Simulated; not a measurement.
## Electronic structure of C$_{3}$H$_{10}$Cl$_{2}$HfN$_{2}$ in real space

Input

```
crystal:
  periodic: [false, false, false]
  atoms:
    - {symbol: Hf, position_ang: [0.381410, -1.264941, 0.097960]}
    - {symbol: N, position_ang: [1.359260, 0.001486, -1.406724]}
    - {symbol: C, position_ang: [0.687616, 0.443166, -2.619498]}
    - {symbol: N, position_ang: [-0.679879, -0.237881, 1.386262]}
    - {symbol: C, position_ang: [-1.604304, -0.077913, 2.465670]}
    - {symbol: C, position_ang: [-0.086026, 0.917544, 0.743145]}
    - {symbol: H, position_ang: [0.858956, 0.659740, -0.409134]}
    - {symbol: Cl, position_ang: [2.173019, -2.341239, 1.205682]}
    - {symbol: Cl, position_ang: [-1.085535, -2.698634, -1.083979]}
    - {symbol: H, position_ang: [2.360229, -0.090274, -1.522734]}
    - {symbol: H, position_ang: [-0.346859, 0.709809, -2.380134]}
    - {symbol: H, position_ang: [1.162108, 1.331883, -3.046364]}
    - {symbol: H, position_ang: [0.650052, -0.336741, -3.385353]}
    - {symbol: H, position_ang: [-1.954229, -1.052973, 2.811329]}
    - {symbol: H, position_ang: [-2.478642, 0.509892, 2.156270]}
    - {symbol: H, position_ang: [-1.139314, 0.441053, 3.314189]}
    - {symbol: H, position_ang: [-0.820863, 1.581022, 0.266204]}
    - {symbol: H, position_ang: [0.563003, 1.505202, 1.407211]}
basis:
  gaussian: {orbitals: def2-TZVPP}
hamiltonian: {xc: pbe0, dispersion: d4}
output: {orbitals: {seedname: orbitals}}
```

Command:

```sh
dft run in.yaml --threads 4 --pin off --events-out ev --progress --plain --max-ram 66560MiB --backend cuda --devices 0, --max-vram 37GiB
```

A transition-state structure; geometry: PBE0-D4/def2-TZVP; core potentials replace the inner electrons of Hf.

These are results of an electronic-structure code, RKS PBE0-D4/def2-TZVPP, not measurements.

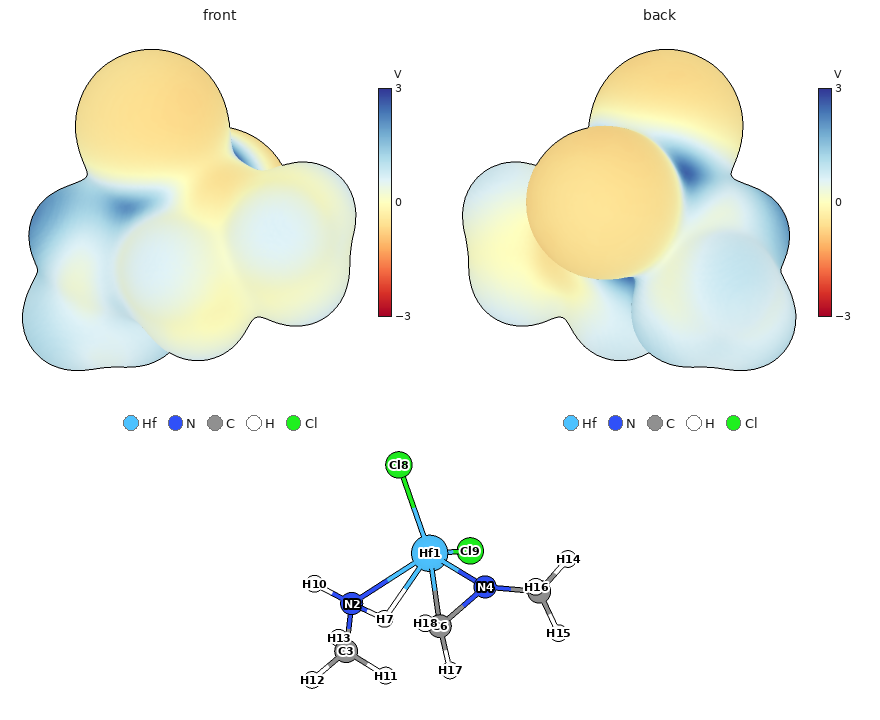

Figure 1. The molecular electrostatic potential painted on the density surface at 0.002 e/bohr³, seen from the front and from behind; the colour scale runs from red (negative) to blue (positive). The bare structure is drawn below in the same view.

**Describe the electrostatic potential map.**

The most negative region (about −0.7 V) lies over Cl8 and Cl9, the most positive (about +2.5 V) over Hf1.

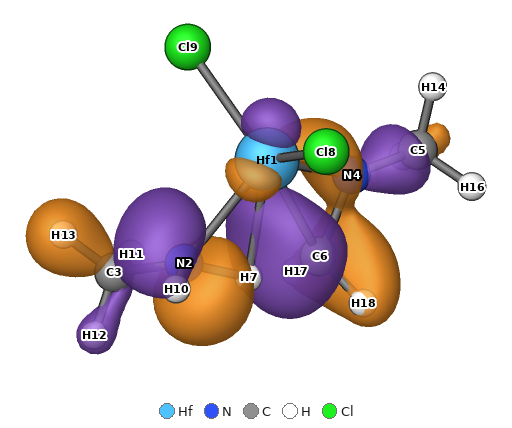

Figure 2. The HOMO−1 at ±0.1 Å⁻³ᐟ² (orange and purple are the two phases), seen at an oblique angle.

**What is the character of this orbital?**

It lies mainly on N2 (about 30 %), C6 (about 25 %), Hf1 (about 10 %) and N4 (about 5 %). Its energy is −6.63 eV.

A run of the PBE0-D4/def2-TZVPP calculation behind this (18 atoms in its input) took 7.5 s of wall time on one NVIDIA H100 GPU, with 4 threads of AMD EPYC 7R13. The host and GPU were shared, and the program was a development build.
